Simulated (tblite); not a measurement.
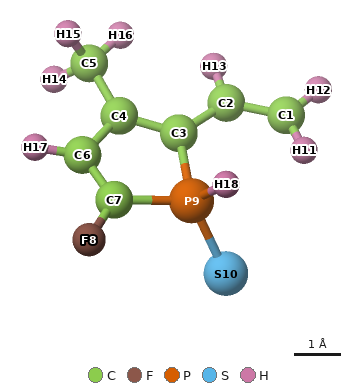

This is the input geometry for a relaxation of C7H8FPS. The picture is a ball-and-stick view, seen at a tilt.

Computed with GFN2-xTB geometry optimisation, gas phase (tblite).

```xyz
18

C     2.8255   -0.1581   -0.0451
C     1.6564    0.4903   -0.2643
C     0.3477   -0.0664   -0.0536
C    -0.8299    0.6314   -0.1012
C    -1.0696    2.0756   -0.3392
C    -1.9888   -0.2115    0.1934
C    -1.6584   -1.4848    0.4249
F    -2.5732   -2.4121    0.7486
P     0.0742   -1.8179    0.2877
S     0.6917   -3.2049   -0.9340
H     2.8836   -1.1827    0.2987
H     3.7569    0.3489   -0.2269
H     1.7194    1.5171   -0.5894
H    -1.6932    2.2089   -1.2363
H    -1.5827    2.5438    0.5095
H    -0.1491    2.6408   -0.4999
H    -2.9941    0.1728    0.2387
H     0.5750   -2.0849    1.5768
```

Predict the outcome.

H11 moves most after the best rigid fit: 0.15 Å. Largest moves by element: H 0.15 Å, S 0.15 Å, F 0.08 Å, P 0.07 Å, C 0.07 Å. Some distances before and after: C7–P9 1.770 → 1.828 Å, C1–C2 1.355 → 1.330 Å, C3–P9 1.805 → 1.826 Å, P9–S10 1.949 → 1.928 Å. Bond angles that change, for instance: S10–P9–H18 109.0° → 117.7°, C7–P9–H18 108.2° → 102.1°, C2–C3–C4 125.5° → 129.3°. Over 47 geometry steps the energy falls by 0.182 eV.

The structure at the end:

```xyz
18

C     2.7939   -0.1804   -0.0431
C     1.6924    0.5361   -0.2498
C     0.3762   -0.0042   -0.0358
C    -0.8299    0.6235   -0.0753
C    -1.0752    2.0669   -0.3516
C    -1.9739   -0.2294    0.2051
C    -1.6561   -1.5003    0.4826
F    -2.5250   -2.4697    0.7679
P     0.1378   -1.7865    0.2811
S     0.6686   -3.0954   -1.0319
H     2.7323   -1.2058    0.2950
H     3.7792    0.2156   -0.2134
H     1.7607    1.5610   -0.5885
H    -1.7141    2.1706   -1.2285
H    -1.5980    2.5186    0.4912
H    -0.1525    2.6117   -0.5220
H    -2.9786    0.1607    0.1990
H     0.5535   -1.9868    1.6064
```

The end point in the same view:

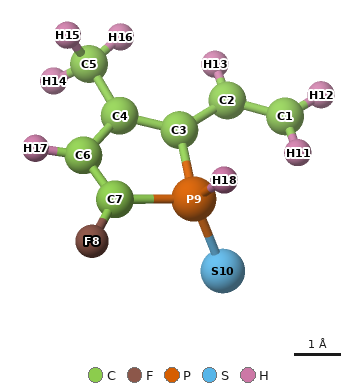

The GFN2-xTB geometry optimisation behind this (18 atoms in its input) took 0.43 s on one thread of Intel Xeon Platinum 8488C, with a peak memory of 0.18 GiB. The host was shared with other jobs.
